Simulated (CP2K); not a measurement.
Consider cyanoketene at its PBE geometry (Å).

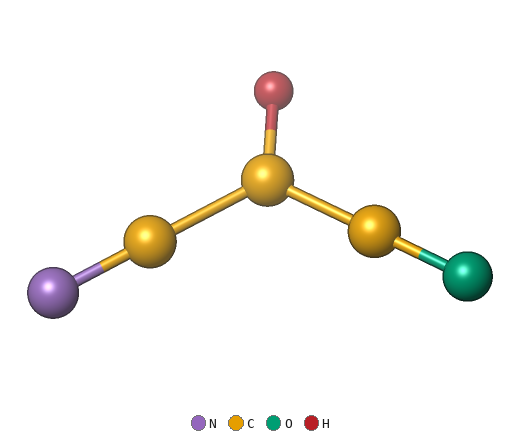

The molecule (nitrogen purple, carbon orange, oxygen teal, hydrogen red).

```xyz
6

N     2.2322   -0.7726   -0.0394
C     1.2078   -0.2158    0.0360
C    -0.0335    0.4559    0.1269
C    -1.1614   -0.1976   -0.1520
O    -2.1460   -0.7721   -0.3976
H    -0.0992    1.5022    0.4260
```

Method: CP2K XAS_TDP, all-electron GAPW, PBEh(45%), aug-cc-pVDZ, TDA, GW2X-corrected core level, no relativity.

**Question.** Where do the C K-edge lines lie, and how strong are they?

Leading lines: C2 288.95 eV, C3 289.35 eV and C4 289.30 eV. The leading line of an atom is its first one with 35 % of the strongest within 2.5 eV of its lowest line over the strength cut. Core ionisation energies at this level: C3 293.94, C4 298.13 and C2 294.33 eV.

The first six lines of each atom with a strength over 0.0015:

```csv
atom,energy (eV),states,"strength, one atom",above the computed threshold
C2 (bonded to C and N),288.95,1,0.0403,
,289.31,1,0.0454,
,290.24,1,0.0190,
,293.17,1,0.0182,
,294.49,1,0.0041,yes
,294.95,1,0.0019,yes
C3 (bonded to 2 C and H),289.35,1,0.0238,
,291.09,1,0.0031,
,291.52,1,0.0064,
,292.54,1,0.0150,
,292.90,1,0.0249,
,293.06,1,0.0106,
C4 (bonded to C and O),289.30,1,0.0739,
,291.77,1,0.0692,
,296.47,1,0.0022,
,297.13,1,0.0025,
,297.42,1,0.0022,
,297.46,1,0.0020,
```

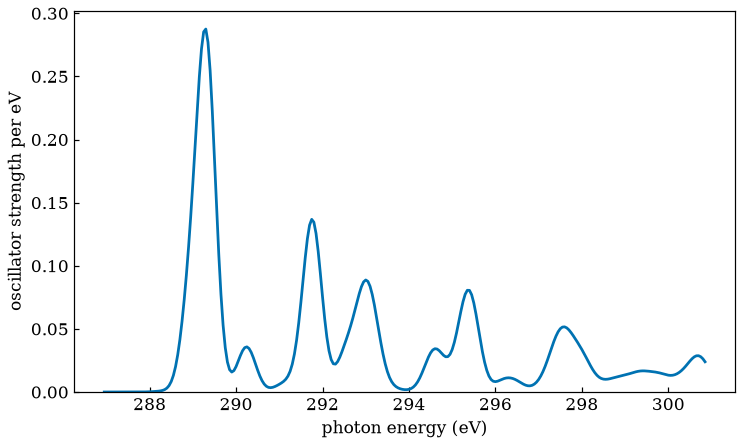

All atoms added, broadened by 0.5 eV.

Lines are vertical, at one geometry, with no vibrational structure. GW2X ionisation energies and lines can be off by 1 to 2 eV either way, and a good line position may hide errors that cancel. These values hold no scalar relativity, about 0.1 eV for C 1s. Rydberg lines, and the discretised continuum above threshold, depend on the basis and the box.

The run (CP2K, core-level spectrum, PBEh(45%), all-electron, C3HNO, 6 atoms, basis aug-cc-pVDZ) took 24 s on 2 threads of Arm Neoverse V1, shared host.

[Banner, clock and machine lines of the logs are left out without a mark of their own.]

[Logs are printed without paths, hosts, clocks, repeated set-up lines and the standing remarks that a program may print on its own settings, such as how far it seeks lower states.]

[Hosts, paths, dates, database ids (printed as entryN), source tags and the programs' standing remarks are cut or masked in the printed files.]
